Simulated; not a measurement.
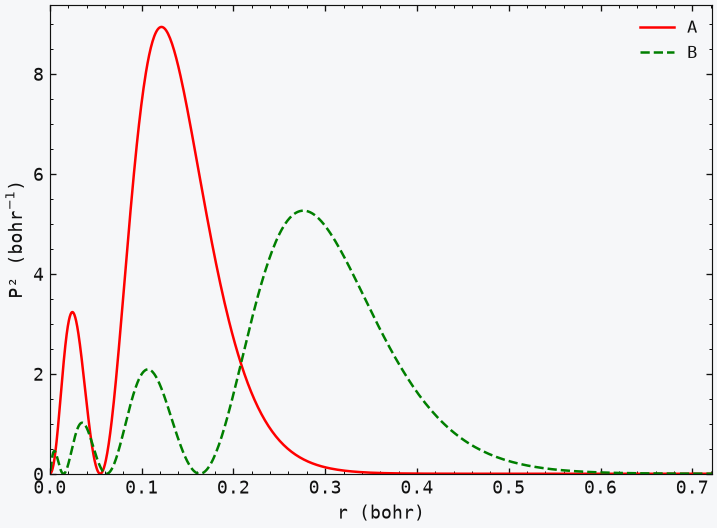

System: the plutonium ion Pu⁶²⁺, configuration [Ar] 3d10 4s2 4p2 (4p1/2: 2). Level of theory: Dirac Kohn-Sham, PBEsol, spin-unpolarised, spherical densities, point nucleus. Computed with the in-house radial solver.

```
Z 94
configuration [Ar] 3d10 4s2 4p2 5s0 4d0
relativity Dirac
functional pbe_sol,pbe_sol
spin unpolarised
j_filling energy
nucleus point
c 137.035999084
```

The plot shows the radial probability densities P² (large components) of 3p1/2 and 4s.

Question: Which curve belongs to which orbital?

Answer: A is 3p1/2; B is 4s. 3p1/2: outer maximum at 0.121 bohr, ⟨r⟩ = 0.131 bohr, 1 node, eigenvalue −9078 eV; 4s: outer maximum at 0.276 bohr, ⟨r⟩ = 0.278 bohr, 3 nodes, eigenvalue −4626 eV.

Run time: the run behind this took 0.14 s (wall time) on one thread (processor not recorded).
